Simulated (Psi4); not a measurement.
## Energy and gradient calculation, with input and output: Si3H6O

System: Si3H6O.
Method: TPSSh/6-311+G**, RKS (Psi4 1.11).

The geometry comes from this level: PBE0-D4/def2-TZVP.

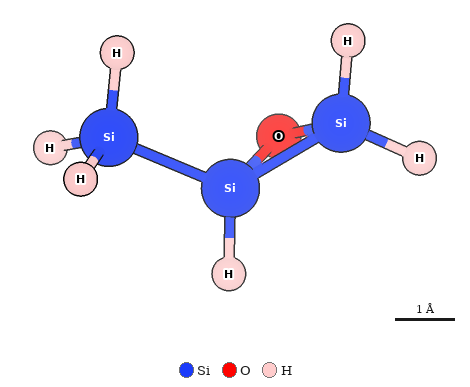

Figure 1. The input geometry (ball-and-stick view, seen at a tilt).

### The input (run.py)
```python
import psi4

psi4.set_memory(1600000000)
psi4.set_num_threads(1)
psi4.core.set_output_file('psi4.out', False)

m = psi4.geometry("""
0 1
Si    -1.396900     0.925000    -0.990200
Si    -0.332800    -0.600700     0.419100
O      1.052400    -1.341100    -0.249000
Si     1.779200    -0.481300     1.013000
H     -2.075600     0.235700    -2.120800
H     -2.414300     1.670400    -0.200800
H     -0.392800     1.879100    -1.527700
H     -1.264900    -1.575900     1.048700
H      2.411000    -1.339600     2.044900
H      2.717800     0.577300     0.565700
symmetry c1
""")

psi4.set_options({
    'basis': '6-311+G**',
    'scf_type': 'df',
})

e = psi4.gradient("tpssh")
print('gradient / Eh bohr^-1')
print(e.np.round(6))
```

Launch command:
```bash
python run.py
```

### Output
```
gradient() will perform analytic gradient computation.

   => Loading Basis Set <=

    Name: 6-311+G**
    Role: ORBITAL
    Keyword: BASIS

         ---------------------------------------------------------
                                   SCF
                              RKS Reference
                        1 Threads,   1525 MiB Core
         ---------------------------------------------------------

  ==> Geometry <==

    Molecular point group: c1
    Full point group: C1

    Geometry (in Angstrom), charge = 0, multiplicity = 1:

       Center              X                  Y                   Z               Mass
    ------------   -----------------  -----------------  -----------------  -----------------
         SI          -1.559122373150     1.155104993367    -1.067472614875    27.976926534650
         SI          -0.495022373150    -0.370595006633     0.341827385125    27.976926534650
         O            0.890177626850    -1.110995006633    -0.326272614875    15.994914619570
         SI           1.616977626850    -0.251195006633     0.935727385125    27.976926534650
         H           -2.237822373150     0.465804993367    -2.198072614875     1.007825032230
         H           -2.576522373150     1.900504993367    -0.278072614875     1.007825032230
         H           -0.555022373150     2.109204993367    -1.604972614875     1.007825032230
         H           -1.427122373150    -1.345795006633     0.971427385125     1.007825032230
         H            2.248777626850    -1.109495006633     1.967627385125     1.007825032230
         H            2.555577626850     0.807404993367     0.488427385125     1.007825032230

  Running in c1 symmetry.

  Rotational constants: A =      0.29261  B =      0.05608  C =      0.05400 [cm^-1]
  Rotational constants: A =   8772.29203  B =   1681.22986  C =   1618.87729 [MHz]
  Nuclear repulsion =  268.542448566955557

  Charge       = 0
  Multiplicity = 1
  Electrons    = 56
  Nalpha       = 28
  Nbeta        = 28

  ==> Algorithm <==

  SCF Algorithm Type is DF.
  DIIS enabled.
  MOM disabled.
  Fractional occupation disabled.
  Guess Type is SAD.
  Energy threshold   = 1.00e-08
  Density threshold  = 1.00e-08
  Integral threshold = 1.00e-12

  ==> Primary Basis <==

  Basis Set: 6-311+G**
    Blend: 6-311+G**
    Number of shells: 76
    Number of basis functions: 148
    Number of Cartesian functions: 152
    Spherical Harmonics?: true
    Max angular momentum: 2

  ==> DFT Potential <==

   => LibXC <=

    Version 7.1.2

   => Composite Functional: TPSSH <=

    TPSSh Hyb-GGA Exchange-Correlation Functional

    Deriv               =              1
    GGA                 =           TRUE
    Meta                =           TRUE

    Exchange Hybrid     =           TRUE
    MP2 Hybrid          =          FALSE

   => Exchange Functionals <=

    0.9000   Tao, Perdew, Staroverov & Scuseria

   => Exact (HF) Exchange <=

    0.1000               HF

   => Correlation Functionals <=

    1.0000   Tao, Perdew, Staroverov & Scuseria

   => LibXC Density Thresholds  <==

    XC_HYB_MGGA_XC_TPSSH:  1.00E-15

   => Molecular Quadrature <=

    Radial Scheme          =       TREUTLER
    Pruning Scheme         =           NONE
    Nuclear Scheme         =       TREUTLER

    Blocking Scheme        =         OCTREE
    BS radius alpha        =              1
    Pruning alpha          =              1
    Radial Points          =             75
    Spherical Points       =            302
    Total Points           =         217518
    Total Blocks           =           1661
    Max Points             =            256
    Max Functions          =            133
    Weights Tolerance      =       1.00E-15

   => Loading Basis Set <=

    Name: (6-311+G** AUX)
    Role: JKFIT
    Keyword: DF_BASIS_SCF

  ==> Integral Setup <==

  DFHelper Memory: AOs need 0.118 GiB; user supplied 0.118 GiB.
  SCF_SUBTYPE=INCORE selected. In-core MEM_DF algorithm will be used.
  Using in-core AOs.

  ==> MemDFJK: Density-Fitted J/K Matrices <==

    J tasked:                   Yes
    K tasked:                   Yes
    wK tasked:                   No
    Memory [MiB]:               121
    Algorithm:                 Core
    Schwarz Cutoff:           1E-12
    Mask sparsity (%):       6.8481
    Fitting Condition:        1E-10

   => Auxiliary Basis Set <=

  Basis Set: (6-311+G** AUX)
    Blend: HEAVY-AUG-CC-PVTZ-JKFIT
    Number of shells: 216
    Number of basis functions: 722
    Number of Cartesian functions: 881
    Spherical Harmonics?: true
    Max angular momentum: 4

  Cached 50.0% of DFT collocation blocks in 0.768 [GiB].

  Minimum eigenvalue in the overlap matrix is 4.4942951795E-04.
  Reciprocal condition number of the overlap matrix is 5.4816059709E-05.
    Using symmetric orthogonalization.

  ==> Pre-Iterations <==

  SCF Guess: Superposition of Atomic Densities via on-the-fly atomic UHF (no occupation information).

   -------------------------
    Irrep   Nso     Nmo
   -------------------------
     A        148     148
   -------------------------
    Total     148     148
   -------------------------

  ==> Iterations <==

                           Total Energy        Delta E     RMS |[F,P]|

   @DF-RKS iter SAD:  -946.93532082262857   -9.46935e+02   0.00000e+00
   @DF-RKS iter   1:  -947.11190030921603   -1.76579e-01   6.28511e-03 DIIS/ADIIS
   @DF-RKS iter   2:  -944.97971218072257    2.13219e+00   1.46509e-02 DIIS/ADIIS
   @DF-RKS iter   3:  -947.39059963358829   -2.41089e+00   1.86116e-03 DIIS/ADIIS
   @DF-RKS iter   4:  -947.41511246737764   -2.45128e-02   8.29184e-04 DIIS/ADIIS
   @DF-RKS iter   5:  -947.42047001039612   -5.35754e-03   1.83484e-04 DIIS/ADIIS
   @DF-RKS iter   6:  -947.42093025102758   -4.60241e-04   6.57119e-05 DIIS
   @DF-RKS iter   7:  -947.42097871313604   -4.84621e-05   1.77100e-05 DIIS
   @DF-RKS iter   8:  -947.42098191737659   -3.20424e-06   4.21524e-06 DIIS
   @DF-RKS iter   9:  -947.42098217250066   -2.55124e-07   6.22845e-07 DIIS
   @DF-RKS iter  10:  -947.42098217743012   -4.92946e-09   9.40851e-08 DIIS
   @DF-RKS iter  11:  -947.42098217753846   -1.08344e-10   3.56190e-08 DIIS
   @DF-RKS iter  12:  -947.42098217755597   -1.75078e-11   6.44440e-09 DIIS
  Energy and wave function converged.

  ==> Post-Iterations <==

   Electrons on quadrature grid:
      Ntotal   =   56.0000015197 ; deviation = 1.520e-06

    Orbital Energies [Eh]
    ---------------------

    Doubly Occupied:

       1A    -66.000120     2A    -65.998586     3A    -65.978259
       4A    -19.048157     5A     -5.239452     6A     -5.237902
       7A     -5.220256     8A     -3.588948     9A     -3.587366
      10A     -3.586658    11A     -3.585106    12A     -3.584908
      13A     -3.583607    14A     -3.567857    15A     -3.567289
      16A     -3.567161    17A     -0.971611    18A     -0.551118
      19A     -0.515253    20A     -0.483801    21A     -0.396108
      22A     -0.385817    23A     -0.369865    24A     -0.350602
      25A     -0.348262    26A     -0.323623    27A     -0.279327
      28A     -0.235751

    Virtual:

      29A     -0.057137    30A     -0.041097    31A     -0.004784
      32A     -0.002834    33A      0.005554    34A      0.012933
      35A      0.026750    36A      0.032154    37A      0.037794
      38A      0.041608    39A      0.050565    40A      0.053895
      41A      0.057105    42A      0.066606    43A      0.075596
      44A      0.084854    45A      0.096915    46A      0.106610
      47A      0.121019    48A      0.130033    49A      0.149426
      50A      0.179419    51A      0.202786    52A      0.208568
      53A      0.251272    54A      0.254666    55A      0.259666
      56A      0.262055    57A      0.268674    58A      0.276512
      59A      0.290861    60A      0.300692    61A      0.307097
      62A      0.320104    63A      0.328421    64A      0.365346
      65A      0.377008    66A      0.386536    67A      0.390720
      68A      0.427571    69A      0.455777    70A      0.487691
      71A      0.506675    72A      0.540754    73A      0.554224
      74A      0.586427    75A      0.590108    76A      0.619881
      77A      0.637204    78A      0.677410    79A      0.719238
      80A      0.798683    81A      0.844440    82A      0.855043
      83A      0.860746    84A      0.881273    85A      0.892149
      86A      0.967356    87A      0.981633    88A      1.076794
      89A      1.103933    90A      1.128846    91A      1.196369
      92A      1.206694    93A      1.210785    94A      1.231586
      95A      1.259182    96A      1.271507    97A      1.287385
      98A      1.322734    99A      1.375448   100A      1.384746
     101A      1.426301   102A      1.456508   103A      1.462968
     104A      1.484183   105A      1.502255   106A      1.522448
     107A      1.532700   108A      1.627059   109A      1.639577
     110A      1.674011   111A      1.696704   112A      1.757337
     113A      1.903611   114A      1.961705   115A      2.044472
     116A      2.134770   117A      2.140029   118A      2.151987
     119A      2.674707   120A      2.683972   121A      2.705167
     122A      2.720518   123A      2.760695   124A      2.814030
     125A      2.877441   126A      2.893745   127A      2.913308
     128A      3.199038   129A      3.277474   130A      5.020535
     131A      5.051465   132A      5.094660   133A      5.521900
     134A      5.577294   135A      5.689852   136A     11.311213
     137A     11.325326   138A     11.343865   139A     11.409955
     140A     11.415635   141A     11.420500   142A     11.421918
     143A     11.465815   144A     11.472778   145A     50.091043
     146A    141.242596   147A    141.326324   148A    141.402238

    Final Occupation by Irrep:
              A
    DOCC [    28 ]
    NA   [    28 ]
    NB   [    28 ]

  @DF-RKS Final Energy:  -947.42098217755597

   => Energetics <=

    Nuclear Repulsion Energy =            268.5424485669555565
    One-Electron Energy =               -1846.2343606867898416
    Two-Electron Energy =                 696.8623596831355371
    DFT Exchange-Correlation Energy =     -66.5914297408571940
    Empirical Dispersion Energy =           0.0000000000000000
    VV10 Nonlocal Energy =                  0.0000000000000000
    Total Energy =                       -947.4209821775559703

Computation Completed

Properties will be evaluated at   0.000000,   0.000000,   0.000000 [a0]

Properties computed using the SCF density matrix

 Multipole Moments:

 ------------------------------------------------------------------------------------
     Multipole            Electronic (a.u.)      Nuclear  (a.u.)        Total (a.u.)
 ------------------------------------------------------------------------------------

 L = 1.  Multiply by 2.5417464519 to convert [e a0] to [Debye]
 Dipole X            :          1.6865047           -1.8728186           -0.1863138
 Dipole Y            :         -2.2347667            2.6571054            0.4223387
 Dipole Z            :          0.9898050           -0.6097512            0.3800539
 Magnitude           :                                                    0.5979329

 ------------------------------------------------------------------------------------

	total time  =         25 seconds =       0.42 minutes

         ------------------------------------------------------------
                                   SCF GRAD
         ------------------------------------------------------------

  ==> Geometry <==

    Molecular point group: c1
    Full point group: C1

    Geometry (in Angstrom), charge = 0, multiplicity = 1:

       Center              X                  Y                   Z               Mass
    ------------   -----------------  -----------------  -----------------  -----------------
         SI          -1.559122373150     1.155104993367    -1.067472614875    27.976926534650
         SI          -0.495022373150    -0.370595006633     0.341827385125    27.976926534650
         O            0.890177626850    -1.110995006633    -0.326272614875    15.994914619570
         SI           1.616977626850    -0.251195006633     0.935727385125    27.976926534650
         H           -2.237822373150     0.465804993367    -2.198072614875     1.007825032230
         H           -2.576522373150     1.900504993367    -0.278072614875     1.007825032230
         H           -0.555022373150     2.109204993367    -1.604972614875     1.007825032230
         H           -1.427122373150    -1.345795006633     0.971427385125     1.007825032230
         H            2.248777626850    -1.109495006633     1.967627385125     1.007825032230
         H            2.555577626850     0.807404993367     0.488427385125     1.007825032230

  Nuclear repulsion =  268.542448566955557

  ==> Basis Set <==

  Basis Set: 6-311+G**
    Blend: 6-311+G**
    Number of shells: 76
    Number of basis functions: 148
    Number of Cartesian functions: 152
    Spherical Harmonics?: true
    Max angular momentum: 2

  ==> DFJKGrad: Density-Fitted SCF Gradients <==

    Gradient:                    1
    J tasked:                  Yes
    K tasked:                  Yes
    wK tasked:                  No
    Integrals threads:           1
    Memory [MiB]:             1144
    Schwarz Cutoff:          1E-12
    Fitting Condition:       1E-10

   => Auxiliary Basis Set <=

  Basis Set: (6-311+G** AUX)
    Blend: HEAVY-AUG-CC-PVTZ-JKFIT
    Number of shells: 216
    Number of basis functions: 722
    Number of Cartesian functions: 881
    Spherical Harmonics?: true
    Max angular momentum: 4

  ==> DFT Potential <==

   => LibXC <=

    Version 7.1.2

   => Composite Functional: TPSSH <=

    TPSSh Hyb-GGA Exchange-Correlation Functional

    Deriv               =              1
    GGA                 =           TRUE
    Meta                =           TRUE

    Exchange Hybrid     =           TRUE
    MP2 Hybrid          =          FALSE

   => Exchange Functionals <=

    0.9000   Tao, Perdew, Staroverov & Scuseria

   => Exact (HF) Exchange <=

    0.1000               HF

   => Correlation Functionals <=

    1.0000   Tao, Perdew, Staroverov & Scuseria

   => LibXC Density Thresholds  <==

    XC_HYB_MGGA_XC_TPSSH:  1.00E-15

   => Molecular Quadrature <=

    Radial Scheme          =       TREUTLER
    Pruning Scheme         =           NONE
    Nuclear Scheme         =       TREUTLER

    Blocking Scheme        =         OCTREE
    BS radius alpha        =              1
    Pruning alpha          =              1
    Radial Points          =             75
    Spherical Points       =            302
    Total Points           =         217518
    Total Blocks           =           1661
    Max Points             =            256
    Max Functions          =            133
    Weights Tolerance      =       1.00E-15

  -Total Gradient:
     Atom            X                  Y                   Z
    ------   -----------------  -----------------  -----------------
       1        0.001091827565    -0.001649829754     0.001496937602
       2        0.013360346942    -0.002880657269    -0.004153158571
       3       -0.004295332246     0.010500187661     0.012597089993
       4       -0.010714139489    -0.005654759641    -0.010010092852
       5       -0.000134379177    -0.000330695388    -0.000319354436
       6       -0.000171912256     0.000036158612     0.000419389574
       7        0.000541238190     0.000199269289    -0.000118360808
       8       -0.000534036473    -0.000269803492     0.000007074791
       9        0.000263556895    -0.000444985458     0.000360259371
      10        0.000460543716     0.000369444510    -0.000327279080

	total time  =          3 seconds =       0.05 minutes
```

### Standard output
```
gradient / Eh bohr^-1
[[ 1.0920e-03 -1.6500e-03  1.4970e-03]
 [ 1.3360e-02 -2.8810e-03 -4.1530e-03]
 [-4.2950e-03  1.0500e-02  1.2597e-02]
 [-1.0714e-02 -5.6550e-03 -1.0010e-02]
 [-1.3400e-04 -3.3100e-04 -3.1900e-04]
 [-1.7200e-04  3.6000e-05  4.1900e-04]
 [ 5.4100e-04  1.9900e-04 -1.1800e-04]
 [-5.3400e-04 -2.7000e-04  7.0000e-06]
 [ 2.6400e-04 -4.4500e-04  3.6000e-04]
 [ 4.6100e-04  3.6900e-04 -3.2700e-04]]
```

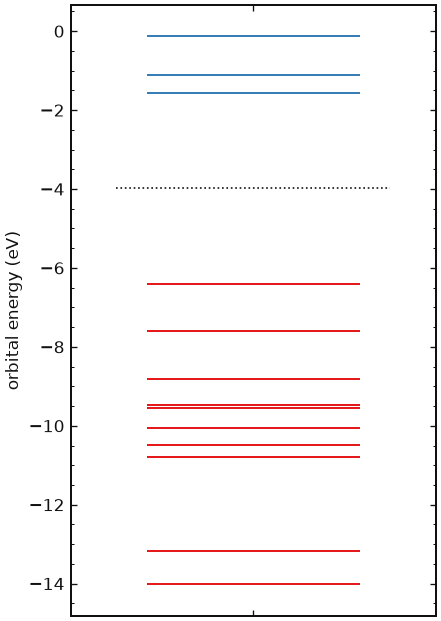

Figure 2. Orbital energies near the frontier; the dotted line parts filled from empty levels, and levels within 0.02 eV of each other stand side by side. Highest filled −6.42 eV, lowest empty −1.55 eV, 4.87 eV apart.

### Key numbers

- outcome: converged
- total energy: −947.420982 hartree
- basis functions: 148
- largest force: 0.872 eV/Å
- HOMO: −6.42 eV
- LUMO: −1.55 eV
- dipole moment: 1.52 D
- hardware: 1 thread of Intel Xeon (Sapphire Rapids), 16 GiB of memory available, shared host
- wall time: 29 s
- peak memory: 1.1 GiB
